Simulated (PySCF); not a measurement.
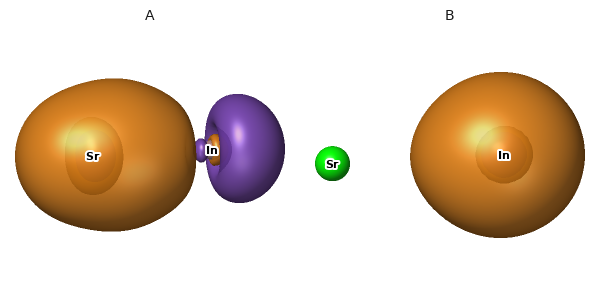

Figure 1: SrIn (charge +1). Two frontier orbitals, each drawn at the value that holds 80 % of its norm (orange and purple are the two phases), in no order; of a degenerate pair one member is drawn.

Core potentials replace the inner electrons of Sr and In.

Level of theory: PBE0/def2-SVPD, non-relativistic Hamiltonian with scalar-relativistic core potentials where named, at a bond length of 3.812 Å (PySCF).

Question: Label each orbital by symmetry, say whether it is occupied, and order them by energy.

Answer: Orbital B: σ, occupied, −13.37 eV; mainly on In (100 %).
Orbital A: σ, occupied, −8.23 eV; shared between the atoms (Sr 60 %, In 40 %).
